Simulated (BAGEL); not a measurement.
**GeF4 (tetrafluorogermane): B3LYP/def2-SVP (density fitting with cc-pvqz-jkfit)**

Aim: the energy change on altering one bond length of GeF4 (tetrafluorogermane) at B3LYP/def2-SVP (density fitting with cc-pvqz-jkfit), from 2 runs. 

The calculation is run with BAGEL 1.2.2.

8 further runs of the same task are left out: 6 that didn't finish, 2 set aside as unsound or not needed.

## (1) Starting point

The species is GeF4 (5 atoms), meant as a singlet with charge 0. SMILES: `[F][Ge]([F])([F])[F]`. Geometry: relaxed at PBE0-D4/def2-TZVP.

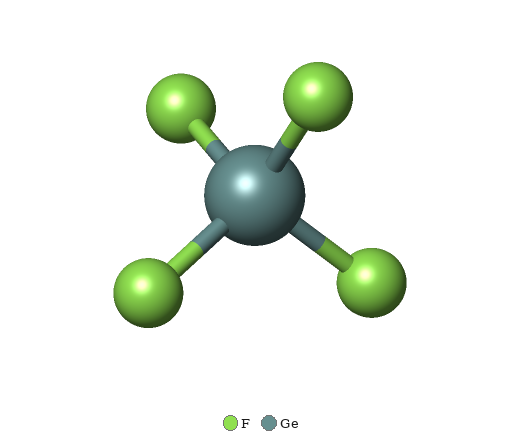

The structure, seen from a chosen angle (fluorine green, germanium teal).

## (2) The energy at B3LYP/def2-SVP (density fitting with cc-pvqz-jkfit)

job.json

```json
{ "bagel": [

{
  "title": "molecule",
  "basis": "svp",
  "df_basis": "cc-pvqz-jkfit",
  "angstrom": "true",
  "geometry": [
    { "atom": "F", "xyz": [      -0.454480,       0.095450,       1.626500 ] },
    { "atom": "Ge", "xyz": [       0.000000,       0.000000,       0.000000 ] },
    { "atom": "F", "xyz": [       1.278170,      -1.095570,      -0.164850 ] },
    { "atom": "F", "xyz": [      -1.316060,      -0.525960,      -0.923330 ] },
    { "atom": "F", "xyz": [       0.492370,       1.526090,      -0.538320 ] }
  ]
},

{ "title": "ks", "xc_func": "b3lyp" },

{ "title": "print", "file": "orbitals.molden", "orbitals": "true" }

]}
```

Command:

```bash
$ BAGEL_NUM_THREADS=1 BAGEL job.json > job.out
```

Standard output:

```text
* using 1 threads per process

  ===============================================================
  ===============================================================

  *** Geometry ***

  { "atom" : "F", "xyz" : [     -0.858843,      0.180374,      3.073640 ] },
  { "atom" : "Ge", "xyz" : [      0.000000,      0.000000,      0.000000 ] },
  { "atom" : "F", "xyz" : [      2.415391,     -2.070327,     -0.311521 ] },
  { "atom" : "F", "xyz" : [     -2.486993,     -0.993920,     -1.744841 ] },
  { "atom" : "F", "xyz" : [      0.930444,      2.883892,     -1.017277 ] },

  Number of auxiliary basis functions:      642

  Since a DF basis is specified, we compute 2- and 3-index integrals:
    o Being stored without compression. Storage requirement is 0.040 GB

  Number of basis functions:       88
  Number of electrons      :       68

    * METHOD: MOLECULE                             0.28

  *** Kohn-Sham DFT ***

    * Removing 8226 points whose weight is below 1.00e-10
    * Grid points: 66304

  === Nuclear Repulsion ===
   453.5041444937

       - DIIS with orbital gradients will be used.

  === KS iteration (b3lyp / svp) ===
      0      -2390.20684294          0.15635525           0.30
      1      -2215.97297611          0.27048916           0.32
      2      -2363.11369328          0.14023396           0.40
      3      -2465.24879331          0.11526093           0.39
      4      -2399.10353120          0.18997456           0.39
      5      -2401.34981028          0.18100847           0.38
      6      -2401.74903264          0.18024574           0.34
      7      -2403.33950171          0.18423607           0.29
      8      -2449.12177472          0.17305569           0.28
      9      -2453.09125193          0.14405934           0.28
     10      -2472.31166496          0.07421029           0.29
     11      -2473.58941700          0.06762789           0.29
     12      -2475.11181940          0.04032462           0.27
     13      -2475.95289065          0.00718373           0.28
     14      -2475.96534159          0.00357405           0.29
     15      -2475.97087178          0.00146428           0.28
     16      -2475.97182500          0.00070390           0.28
     17      -2475.97207283          0.00005996           0.28
     18      -2475.97207424          0.00003297           0.29
     19      -2475.97207477          0.00001105           0.29
     20      -2475.97207483          0.00000287           0.29
     21      -2475.97207483          0.00000124           0.29
     22      -2475.97207483          0.00000039           0.28
     23      -2475.97207483          0.00000020           0.29
     24      -2475.97207483          0.00000003           0.29
     25      -2475.97207483          0.00000001           0.29
    * SCF iteration converged.

    * Permanent dipole moment:
           (    0.000002,     0.000012,     0.000003) a.u.

    * METHOD: KS                                   8.18

    * METHOD: PRINT                                0.01

  ===============================================================
```

Run time: 8.7 s. Hardware: 1 thread of Intel Xeon 6975P-C (Granite Rapids), shared host; peak memory 0.36 GiB.

## (3) The distorted shape

calc.json

```json
{ "bagel": [

{
  "title": "molecule",
  "basis": "svp",
  "df_basis": "cc-pvqz-jkfit",
  "angstrom": true,
  "geometry": [
    { "atom": "F", "xyz": [      -0.646188,       0.259770,       1.651225 ] },
    { "atom": "Ge", "xyz": [      -0.191708,       0.164320,       0.024725 ] },
    { "atom": "F", "xyz": [       1.278170,      -1.095570,      -0.164850 ] },
    { "atom": "F", "xyz": [      -1.507768,      -0.361640,      -0.898605 ] },
    { "atom": "F", "xyz": [       0.300662,       1.690410,      -0.513595 ] }
  ]
},

{ "title": "ks", "xc_func": "b3lyp" },

{ "title": "print", "file": "orbitals.molden", "orbitals": true }

]}
```

Command:

```bash
$ BAGEL_NUM_THREADS=1 BAGEL calc.json > calc.out
```

Standard output:

```text
* using 1 threads per process

  ===============================================================
  ===============================================================

  *** Geometry ***

  { "atom" : "F", "xyz" : [     -1.221118,      0.490894,      3.120363 ] },
  { "atom" : "Ge", "xyz" : [     -0.362276,      0.310520,      0.046723 ] },
  { "atom" : "F", "xyz" : [      2.415391,     -2.070327,     -0.311521 ] },
  { "atom" : "F", "xyz" : [     -2.849269,     -0.683401,     -1.698117 ] },
  { "atom" : "F", "xyz" : [      0.568169,      3.194412,     -0.970554 ] },

  Number of auxiliary basis functions:      642

  Since a DF basis is specified, we compute 2- and 3-index integrals:
    o Being stored without compression. Storage requirement is 0.040 GB

  Number of basis functions:       88
  Number of electrons      :       68

    * METHOD: MOLECULE                             0.28

  *** Kohn-Sham DFT ***

    * Removing 7934 points whose weight is below 1.00e-10
    * Grid points: 66596

  === Nuclear Repulsion ===
   438.4527745204

       - DIIS with orbital gradients will be used.

  === KS iteration (b3lyp / svp) ===
      0      -2381.21885206          0.15739845           0.31
      1      -2122.34057023          0.25164759           0.29
      2      -2379.30677784          0.16920947           0.29
      3      -2444.63684861          0.16019977           0.29
      4      -2472.92777309          0.07219050           0.29
      5      -2475.09070615          0.04555089           0.28
      6      -2475.30707059          0.03547127           0.29
      7      -2475.71673852          0.01999685           0.29
      8      -2475.89191162          0.01056907           0.28
      9      -2475.94479586          0.00262490           0.29
     10      -2475.94867308          0.00033455           0.29
     11      -2475.94871659          0.00013744           0.29
     12      -2475.94872612          0.00004227           0.30
     13      -2475.94872697          0.00001533           0.30
     14      -2475.94872704          0.00000964           0.30
     15      -2475.94872708          0.00000387           0.28
     16      -2475.94872709          0.00000134           0.29
     17      -2475.94872709          0.00000046           0.30
     18      -2475.94872709          0.00000020           0.30
     19      -2475.94872709          0.00000006           0.30
     20      -2475.94872709          0.00000001           0.28
     21      -2475.94872709          0.00000001           0.30
    * SCF iteration converged.

    * Permanent dipole moment:
           (    0.257115,    -0.220363,    -0.033159) a.u.

    * METHOD: KS                                   6.66

    * METHOD: PRINT                                0.01

  ===============================================================
```

Run time: 7.2 s. Hardware: 1 thread of Intel Xeon 6975P-C (Granite Rapids), shared host; peak memory 0.36 GiB.

## (4) What came out

Level: B3LYP/def2-SVP (density fitting with cc-pvqz-jkfit).

| quantity | value |
| --- | --- |
| first shape: total energy | -2475.97207 Eh |
| first shape: dipole moment | 0.00 D |
| first shape: HOMO energy | -12.06 eV |
| first shape: LUMO energy | -1.97 eV |
| first shape: HOMO–LUMO gap | 10.08 eV |
| distorted shape: total energy | -2475.94873 Eh |
| distorted shape: dipole moment | 0.86 D |
| distorted shape: HOMO energy | -11.05 eV |
| distorted shape: LUMO energy | -3.10 eV |
| distorted shape: HOMO–LUMO gap | 7.96 eV |
| energy change with the Ge2–F3 bond stretched from 1.691 to 1.945 Å | 0.635 eV |

In words: With the Ge2–F3 bond stretched from 1.691 to 1.945 Å the energy rises by 0.64 eV (14.7 kcal/mol). The first shape isn't relaxed at this level, so the change isn't measured from a minimum.
